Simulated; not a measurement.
## Molecular dynamics, with input and output: ZrH₄O₂F₂ (part 1 of 3)

System: ZrH₄O₂F₂.
Method: RKS PBE-D4/def2-SVP.

It belongs to a series of runs on one base structure; here: dynamics from the highest image of the converged band. Figures and captions count atoms from 1; the log counts them from 0 in places.

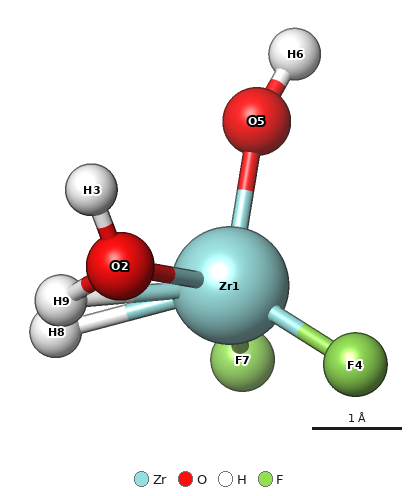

*The starting structure (ball-and-stick view, seen at a tilt; atoms are numbered from 1 in the order of the input). Sticks mark near contacts.*

Bond lengths as drawn: F–Zr 1.92 Å, H–O 0.97 to 1.21 Å, H–Zr 2.05 to 2.12 Å and O–Zr 1.92 to 2.20 Å.

## The input
```yaml
crystal:
  periodic: [false, false, false]
  atoms:
    - { symbol: Zr, position_ang: [0.173063, -0.254013, -0.085714] }
    - { symbol: O, position_ang: [0.573527, -0.081827, 2.068903] }
    - { symbol: H, position_ang: [-0.053142, 0.350852, 2.679852] }
    - { symbol: F, position_ang: [1.806403, 0.602235, -0.609443] }
    - { symbol: O, position_ang: [-1.387592, 0.861184, -0.157922] }
    - { symbol: H, position_ang: [-2.076864, 1.391012, -0.584562] }
    - { symbol: F, position_ang: [-0.036009, -1.477794, -1.555028] }
    - { symbol: H, position_ang: [-0.096813, -1.929594, 1.071973] }
    - { symbol: H, position_ang: [0.181228, -1.198157, 1.80774] }
basis:
  gaussian: { orbitals: def2-SVP }
hamiltonian:
  xc: pbe
  dispersion: d4
md:
  timestep: 0.5
  n_steps: 200
  ensemble: nve
  temperature: 300.0
  initial_velocities: maxwell_boltzmann
  seed: 2960
```

Command:
```bash
dft run input.yaml --threads 2 --pin off --max-ram 3072MiB --backend cpu --events-out ev --progress --plain --runs-dir out
```

## Output
```
Engine: dft, aarch64-unknown-linux-gnu
Functional definition: PBE
  parameter kappa = 0.804
  parameter beta = 0.06672455060314922
  exchange = pbe_x(kappa = kappa, mu = beta*pi^2/3)
  correlation = pbe_c(beta = beta)
1092 factors; their error is unknown
mean field evaluation 1: about -10849.6198 eV, gradient 9.0e1 eV
mean field evaluation 2: about -10694.3560 eV, gradient 2.8e2 eV
mean field evaluation 4: about -10861.9186 eV, gradient 2.7e1 eV
mean field evaluation 8: about -10863.2554 eV, gradient 3.6e-1 eV
mean field evaluation 16: about -10863.2169 eV, gradient 3.0e-4 eV
mean field -10863.21691875 eV, -399.2158584110 hartree, gradient 5.8e-5 eV, S^2 0.000000; 0 other end points of the search recorded, 0 dependent functions left out
the calculation of the forces begins
reference -10863.21700202 eV, -399.2158614714 hartree; 25, 25 occupied and 82, 82 virtual orbitals, 1092 factors
md step     0: t =     0.00 fs  T =   300.0 K  F+E_penalty+E_count = -10863.37596770 eV  E_kin = 0.271446 eV  conserved = -10863.10452170 eV  (28 SCF iters)
these checks for a lower state are left out or cut short: starts, cluster_reference, orbital_swaps, neighbouring_geometries, increment
1092 factors; their error is unknown
mean field -10863.21205095 eV, -399.2156795228 hartree, gradient 1.4e-5 eV, S^2 0.000000; 0 other end points of the search recorded, 0 dependent functions left out
the calculation of the forces begins
reference -10863.21213433 eV, -399.2156825869 hartree; 25, 25 occupied and 82, 82 virtual orbitals, 1092 factors
md step     1: t =     0.50 fs  T =   294.9 K  F+E_penalty+E_count = -10863.37123091 eV  E_kin = 0.266830 eV  conserved = -10863.10440137 eV  (31 SCF iters, 3 dispersion substeps)
[... from here on the SCF iterations and repeated set-up lines of each step are left out, up to the last step ...]
md step     2: t =     1.00 fs  T =   281.9 K  F+E_penalty+E_count = -10863.35906606 eV  E_kin = 0.255047 eV  conserved = -10863.10401946 eV  (31 SCF iters, 3 dispersion substeps)
md step     3: t =     1.50 fs  T =   267.3 K  F+E_penalty+E_count = -10863.34539732 eV  E_kin = 0.241820 eV  conserved = -10863.10357693 eV  (31 SCF iters, 3 dispersion substeps)
md step     4: t =     2.00 fs  T =   258.2 K  F+E_penalty+E_count = -10863.33696250 eV  E_kin = 0.233606 eV  conserved = -10863.10335669 eV  (31 SCF iters, 3 dispersion substeps)
md step     5: t =     2.50 fs  T =   258.2 K  F+E_penalty+E_count = -10863.33710943 eV  E_kin = 0.233610 eV  conserved = -10863.10349949 eV  (31 SCF iters, 3 dispersion substeps)
md step     6: t =     3.00 fs  T =   265.1 K  F+E_penalty+E_count = -10863.34372748 eV  E_kin = 0.239847 eV  conserved = -10863.10388051 eV  (31 SCF iters, 3 dispersion substeps)
md step     7: t =     3.50 fs  T =   272.8 K  F+E_penalty+E_count = -10863.35105713 eV  E_kin = 0.246827 eV  conserved = -10863.10422978 eV  (31 SCF iters, 3 dispersion substeps)
md step     8: t =     4.00 fs  T =   275.6 K  F+E_penalty+E_count = -10863.35369194 eV  E_kin = 0.249342 eV  conserved = -10863.10435028 eV  (31 SCF iters, 3 dispersion substeps)
md step     9: t =     4.50 fs  T =   271.2 K  F+E_penalty+E_count = -10863.34962067 eV  E_kin = 0.245402 eV  conserved = -10863.10421823 eV  (31 SCF iters, 3 dispersion substeps)
md step    10: t =     5.00 fs  T =   261.7 K  F+E_penalty+E_count = -10863.34073837 eV  E_kin = 0.236805 eV  conserved = -10863.10393310 eV  (31 SCF iters, 3 dispersion substeps)
md step    11: t =     5.50 fs  T =   251.7 K  F+E_penalty+E_count = -10863.33141295 eV  E_kin = 0.227785 eV  conserved = -10863.10362750 eV  (31 SCF iters, 3 dispersion substeps)
md step    12: t =     6.00 fs  T =   246.5 K  F+E_penalty+E_count = -10863.32642390 eV  E_kin = 0.223012 eV  conserved = -10863.10341179 eV  (31 SCF iters, 3 dispersion substeps)
md step    13: t =     6.50 fs  T =   249.6 K  F+E_penalty+E_count = -10863.32918405 eV  E_kin = 0.225830 eV  conserved = -10863.10335442 eV  (31 SCF iters, 3 dispersion substeps)
md step    14: t =     7.00 fs  T =   262.1 K  F+E_penalty+E_count = -10863.34061352 eV  E_kin = 0.237136 eV  conserved = -10863.10347713 eV  (31 SCF iters, 3 dispersion substeps)
md step    15: t =     7.50 fs  T =   281.9 K  F+E_penalty+E_count = -10863.35879410 eV  E_kin = 0.255046 eV  conserved = -10863.10374798 eV  (31 SCF iters, 3 dispersion substeps)
md step    16: t =     8.00 fs  T =   304.4 K  F+E_penalty+E_count = -10863.37951248 eV  E_kin = 0.275436 eV  conserved = -10863.10407630 eV  (31 SCF iters, 3 dispersion substeps)
md step    17: t =     8.50 fs  T =   324.3 K  F+E_penalty+E_count = -10863.39774179 eV  E_kin = 0.293419 eV  conserved = -10863.10432263 eV  (31 SCF iters, 3 dispersion substeps)
md step    18: t =     9.00 fs  T =   337.6 K  F+E_penalty+E_count = -10863.40983726 eV  E_kin = 0.305491 eV  conserved = -10863.10434609 eV  (30 SCF iters, 3 dispersion substeps)
md step    19: t =     9.50 fs  T =   344.3 K  F+E_penalty+E_count = -10863.41566067 eV  E_kin = 0.311569 eV  conserved = -10863.10409157 eV  (31 SCF iters, 3 dispersion substeps)
md step    20: t =    10.00 fs  T =   348.8 K  F+E_penalty+E_count = -10863.41929013 eV  E_kin = 0.315616 eV  conserved = -10863.10367431 eV  (31 SCF iters, 3 dispersion substeps)
md step    21: t =    10.50 fs  T =   357.9 K  F+E_penalty+E_count = -10863.42716200 eV  E_kin = 0.323809 eV  conserved = -10863.10335340 eV  (31 SCF iters, 3 dispersion substeps)
md step    22: t =    11.00 fs  T =   376.7 K  F+E_penalty+E_count = -10863.44416071 eV  E_kin = 0.340809 eV  conserved = -10863.10335190 eV  (30 SCF iters, 3 dispersion substeps)
md step    23: t =    11.50 fs  T =   405.2 K  F+E_penalty+E_count = -10863.47032425 eV  E_kin = 0.366658 eV  conserved = -10863.10366637 eV  (31 SCF iters, 3 dispersion substeps)
md step    24: t =    12.00 fs  T =   438.5 K  F+E_penalty+E_count = -10863.50087951 eV  E_kin = 0.396804 eV  conserved = -10863.10407583 eV  (30 SCF iters, 3 dispersion substeps)
md step    25: t =    12.50 fs  T =   469.9 K  F+E_penalty+E_count = -10863.52949028 eV  E_kin = 0.425154 eV  conserved = -10863.10433594 eV  (30 SCF iters, 3 dispersion substeps)
md step    26: t =    13.00 fs  T =   494.7 K  F+E_penalty+E_count = -10863.55195775 eV  E_kin = 0.447615 eV  conserved = -10863.10434291 eV  (30 SCF iters, 3 dispersion substeps)
md step    27: t =    13.50 fs  T =   512.6 K  F+E_penalty+E_count = -10863.56792580 eV  E_kin = 0.463781 eV  conserved = -10863.10414509 eV  (30 SCF iters, 3 dispersion substeps)
md step    28: t =    14.00 fs  T =   526.5 K  F+E_penalty+E_count = -10863.58027923 eV  E_kin = 0.476417 eV  conserved = -10863.10386215 eV  (30 SCF iters, 3 dispersion substeps)
md step    29: t =    14.50 fs  T =   541.2 K  F+E_penalty+E_count = -10863.59334200 eV  E_kin = 0.489729 eV  conserved = -10863.10361336 eV  (30 SCF iters, 3 dispersion substeps)
md step    30: t =    15.00 fs  T =   560.9 K  F+E_penalty+E_count = -10863.61098989 eV  E_kin = 0.507505 eV  conserved = -10863.10348464 eV  (31 SCF iters, 3 dispersion substeps)
md step    31: t =    15.50 fs  T =   587.7 K  F+E_penalty+E_count = -10863.63524530 eV  E_kin = 0.531724 eV  conserved = -10863.10352117 eV  (30 SCF iters, 3 dispersion substeps)
md step    32: t =    16.00 fs  T =   620.9 K  F+E_penalty+E_count = -10863.66553984 eV  E_kin = 0.561818 eV  conserved = -10863.10372175 eV  (30 SCF iters, 5 dispersion substeps)
md step    33: t =    16.50 fs  T =   657.3 K  F+E_penalty+E_count = -10863.69875517 eV  E_kin = 0.594725 eV  conserved = -10863.10403033 eV  (30 SCF iters, 5 dispersion substeps)
md step    34: t =    17.00 fs  T =   691.7 K  F+E_penalty+E_count = -10863.73015751 eV  E_kin = 0.625823 eV  conserved = -10863.10433446 eV  (29 SCF iters, 5 dispersion substeps)
md step    35: t =    17.50 fs  T =   719.2 K  F+E_penalty+E_count = -10863.75520041 eV  E_kin = 0.650711 eV  conserved = -10863.10448988 eV  (29 SCF iters, 5 dispersion substeps)
md step    36: t =    18.00 fs  T =   737.6 K  F+E_penalty+E_count = -10863.77175121 eV  E_kin = 0.667365 eV  conserved = -10863.10438590 eV  (29 SCF iters, 5 dispersion substeps)
md step    37: t =    18.50 fs  T =   748.9 K  F+E_penalty+E_count = -10863.78168786 eV  E_kin = 0.677648 eV  conserved = -10863.10403987 eV  (29 SCF iters, 5 dispersion substeps)
md step    38: t =    19.00 fs  T =   759.1 K  F+E_penalty+E_count = -10863.79049403 eV  E_kin = 0.686853 eV  conserved = -10863.10364138 eV  (29 SCF iters, 5 dispersion substeps)
md step    39: t =    19.50 fs  T =   774.6 K  F+E_penalty+E_count = -10863.80431320 eV  E_kin = 0.700859 eV  conserved = -10863.10345461 eV  (29 SCF iters, 5 dispersion substeps)
md step    40: t =    20.00 fs  T =   798.4 K  F+E_penalty+E_count = -10863.82599804 eV  E_kin = 0.722386 eV  conserved = -10863.10361207 eV  (30 SCF iters, 5 dispersion substeps)
md step    41: t =    20.50 fs  T =   828.0 K  F+E_penalty+E_count = -10863.85315874 eV  E_kin = 0.749161 eV  conserved = -10863.10399795 eV  (30 SCF iters, 5 dispersion substeps)
md step    42: t =    21.00 fs  T =   857.1 K  F+E_penalty+E_count = -10863.87985570 eV  E_kin = 0.775499 eV  conserved = -10863.10435691 eV  (30 SCF iters, 5 dispersion substeps)
md step    43: t =    21.50 fs  T =   879.6 K  F+E_penalty+E_count = -10863.90040398 eV  E_kin = 0.795904 eV  conserved = -10863.10449959 eV  (29 SCF iters, 5 dispersion substeps)
md step    44: t =    22.00 fs  T =   892.9 K  F+E_penalty+E_count = -10863.91232107 eV  E_kin = 0.807921 eV  conserved = -10863.10439975 eV  (29 SCF iters, 5 dispersion substeps)
md step    45: t =    22.50 fs  T =   898.2 K  F+E_penalty+E_count = -10863.91688071 eV  E_kin = 0.812731 eV  conserved = -10863.10414995 eV  (29 SCF iters, 5 dispersion substeps)
md step    46: t =    23.00 fs  T =   899.5 K  F+E_penalty+E_count = -10863.91779152 eV  E_kin = 0.813916 eV  conserved = -10863.10387516 eV  (29 SCF iters, 5 dispersion substeps)
md step    47: t =    23.50 fs  T =   901.4 K  F+E_penalty+E_count = -10863.91927317 eV  E_kin = 0.815597 eV  conserved = -10863.10367597 eV  (30 SCF iters, 5 dispersion substeps)
md step    48: t =    24.00 fs  T =   907.2 K  F+E_penalty+E_count = -10863.92442975 eV  E_kin = 0.820816 eV  conserved = -10863.10361327 eV  (29 SCF iters, 5 dispersion substeps)
md step    49: t =    24.50 fs  T =   917.9 K  F+E_penalty+E_count = -10863.93423966 eV  E_kin = 0.830532 eV  conserved = -10863.10370763 eV  (29 SCF iters, 5 dispersion substeps)
md step    50: t =    25.00 fs  T =   932.0 K  F+E_penalty+E_count = -10863.94721832 eV  E_kin = 0.843281 eV  conserved = -10863.10393707 eV  (29 SCF iters, 5 dispersion substeps)
md step    51: t =    25.50 fs  T =   945.6 K  F+E_penalty+E_count = -10863.95980260 eV  E_kin = 0.855572 eV  conserved = -10863.10423035 eV  (29 SCF iters, 5 dispersion substeps)
md step    52: t =    26.00 fs  T =   953.8 K  F+E_penalty+E_count = -10863.96752939 eV  E_kin = 0.863060 eV  conserved = -10863.10446921 eV  (29 SCF iters, 5 dispersion substeps)
md step    53: t =    26.50 fs  T =   953.1 K  F+E_penalty+E_count = -10863.96691028 eV  E_kin = 0.862389 eV  conserved = -10863.10452160 eV  (29 SCF iters, 5 dispersion substeps)
md step    54: t =    27.00 fs  T =   942.9 K  F+E_penalty+E_count = -10863.95742997 eV  E_kin = 0.853113 eV  conserved = -10863.10431718 eV  (29 SCF iters, 5 dispersion substeps)
md step    55: t =    27.50 fs  T =   926.8 K  F+E_penalty+E_count = -10863.94249532 eV  E_kin = 0.838561 eV  conserved = -10863.10393404 eV  (29 SCF iters, 5 dispersion substeps)
md step    56: t =    28.00 fs  T =   911.2 K  F+E_penalty+E_count = -10863.92811625 eV  E_kin = 0.824516 eV  conserved = -10863.10360047 eV  (29 SCF iters, 5 dispersion substeps)
md step    57: t =    28.50 fs  T =   901.7 K  F+E_penalty+E_count = -10863.91943060 eV  E_kin = 0.815887 eV  conserved = -10863.10354405 eV  (29 SCF iters, 5 dispersion substeps)
md step    58: t =    29.00 fs  T =   899.1 K  F+E_penalty+E_count = -10863.91733857 eV  E_kin = 0.813541 eV  conserved = -10863.10379728 eV  (28 SCF iters, 5 dispersion substeps)
md step    59: t =    29.50 fs  T =   899.5 K  F+E_penalty+E_count = -10863.91803016 eV  E_kin = 0.813861 eV  conserved = -10863.10416916 eV  (29 SCF iters, 5 dispersion substeps)
md step    60: t =    30.00 fs  T =   896.7 K  F+E_penalty+E_count = -10863.91578542 eV  E_kin = 0.811366 eV  conserved = -10863.10441950 eV  (30 SCF iters, 5 dispersion substeps)
md step    61: t =    30.50 fs  T =   886.5 K  F+E_penalty+E_count = -10863.90659264 eV  E_kin = 0.802160 eV  conserved = -10863.10443261 eV  (29 SCF iters, 5 dispersion substeps)
md step    62: t =    31.00 fs  T =   868.4 K  F+E_penalty+E_count = -10863.89002298 eV  E_kin = 0.785779 eV  conserved = -10863.10424396 eV  (29 SCF iters, 5 dispersion substeps)
md step    63: t =    31.50 fs  T =   845.3 K  F+E_penalty+E_count = -10863.86882826 eV  E_kin = 0.764865 eV  conserved = -10863.10396339 eV  (29 SCF iters, 5 dispersion substeps)
md step    64: t =    32.00 fs  T =   821.8 K  F+E_penalty+E_count = -10863.84730475 eV  E_kin = 0.743606 eV  conserved = -10863.10369902 eV  (29 SCF iters, 5 dispersion substeps)
md step    65: t =    32.50 fs  T =   802.4 K  F+E_penalty+E_count = -10863.82957733 eV  E_kin = 0.726050 eV  conserved = -10863.10352709 eV  (29 SCF iters, 5 dispersion substeps)
md step    66: t =    33.00 fs  T =   790.0 K  F+E_penalty+E_count = -10863.81834203 eV  E_kin = 0.714851 eV  conserved = -10863.10349080 eV  (29 SCF iters, 5 dispersion substeps)
md step    67: t =    33.50 fs  T =   785.3 K  F+E_penalty+E_count = -10863.81414143 eV  E_kin = 0.710538 eV  conserved = -10863.10360376 eV  (29 SCF iters, 5 dispersion substeps)
md step    68: t =    34.00 fs  T =   786.2 K  F+E_penalty+E_count = -10863.81517142 eV  E_kin = 0.711333 eV  conserved = -10863.10383862 eV  (29 SCF iters, 5 dispersion substeps)
md step    69: t =    34.50 fs  T =   788.7 K  F+E_penalty+E_count = -10863.81777982 eV  E_kin = 0.713669 eV  conserved = -10863.10411049 eV  (30 SCF iters, 5 dispersion substeps)
md step    70: t =    35.00 fs  T =   788.6 K  F+E_penalty+E_count = -10863.81786179 eV  E_kin = 0.713580 eV  conserved = -10863.10428177 eV  (28 SCF iters, 5 dispersion substeps)
md step    71: t =    35.50 fs  T =   783.3 K  F+E_penalty+E_count = -10863.81300053 eV  E_kin = 0.708781 eV  conserved = -10863.10421933 eV  (29 SCF iters, 5 dispersion substeps)
md step    72: t =    36.00 fs  T =   774.2 K  F+E_penalty+E_count = -10863.80441876 eV  E_kin = 0.700518 eV  conserved = -10863.10390113 eV  (29 SCF iters, 5 dispersion substeps)
md step    73: t =    36.50 fs  T =   766.6 K  F+E_penalty+E_count = -10863.79716494 eV  E_kin = 0.693674 eV  conserved = -10863.10349055 eV  (29 SCF iters, 5 dispersion substeps)
md step    74: t =    37.00 fs  T =   767.3 K  F+E_penalty+E_count = -10863.79755986 eV  E_kin = 0.694300 eV  conserved = -10863.10325961 eV  (28 SCF iters, 5 dispersion substeps)
md step    75: t =    37.50 fs  T =   780.0 K  F+E_penalty+E_count = -10863.80914671 eV  E_kin = 0.705775 eV  conserved = -10863.10337163 eV  (29 SCF iters, 5 dispersion substeps)
md step    76: t =    38.00 fs  T =   803.0 K  F+E_penalty+E_count = -10863.83028955 eV  E_kin = 0.726553 eV  conserved = -10863.10373654 eV  (28 SCF iters, 5 dispersion substeps)
md step    77: t =    38.50 fs  T =   830.4 K  F+E_penalty+E_count = -10863.85546538 eV  E_kin = 0.751360 eV  conserved = -10863.10410497 eV  (29 SCF iters, 5 dispersion substeps)
md step    78: t =    39.00 fs  T =   856.2 K  F+E_penalty+E_count = -10863.87894503 eV  E_kin = 0.774665 eV  conserved = -10863.10427989 eV  (29 SCF iters, 5 dispersion substeps)
md step    79: t =    39.50 fs  T =   877.1 K  F+E_penalty+E_count = -10863.89783064 eV  E_kin = 0.793607 eV  conserved = -10863.10422319 eV  (28 SCF iters, 5 dispersion substeps)
md step    80: t =    40.00 fs  T =   893.8 K  F+E_penalty+E_count = -10863.91278204 eV  E_kin = 0.808767 eV  conserved = -10863.10401494 eV  (28 SCF iters, 5 dispersion substeps)
md step    81: t =    40.50 fs  T =   909.7 K  F+E_penalty+E_count = -10863.92689304 eV  E_kin = 0.823126 eV  conserved = -10863.10376747 eV  (28 SCF iters, 5 dispersion substeps)
md step    82: t =    41.00 fs  T =   928.8 K  F+E_penalty+E_count = -10863.94395292 eV  E_kin = 0.840377 eV  conserved = -10863.10357634 eV  (28 SCF iters, 5 dispersion substeps)
md step    83: t =    41.50 fs  T =   954.2 K  F+E_penalty+E_count = -10863.96689705 eV  E_kin = 0.863387 eV  conserved = -10863.10350981 eV  (28 SCF iters, 5 dispersion substeps)
md step    84: t =    42.00 fs  T =   987.0 K  F+E_penalty+E_count = -10863.99668546 eV  E_kin = 0.893078 eV  conserved = -10863.10360733 eV  (29 SCF iters, 5 dispersion substeps)
md step    85: t =    42.50 fs  T =  1025.4 K  F+E_penalty+E_count = -10864.03169106 eV  E_kin = 0.927826 eV  conserved = -10863.10386461 eV  (28 SCF iters, 5 dispersion substeps)
md step    86: t =    43.00 fs  T =  1065.0 K  F+E_penalty+E_count = -10864.06783416 eV  E_kin = 0.963624 eV  conserved = -10863.10421020 eV  (28 SCF iters, 5 dispersion substeps)
md step    87: t =    43.50 fs  T =  1100.0 K  F+E_penalty+E_count = -10864.09977834 eV  E_kin = 0.995277 eV  conserved = -10863.10450174 eV  (28 SCF iters, 5 dispersion substeps)
```

The PBE-D4/def2-SVP dynamics run behind this (9 atoms in its input) took 6.4 min of wall time on 2 threads of Arm Neoverse V2, with a peak memory of 0.15 GiB. The host was shared, so the time is rough. The program was a development build.
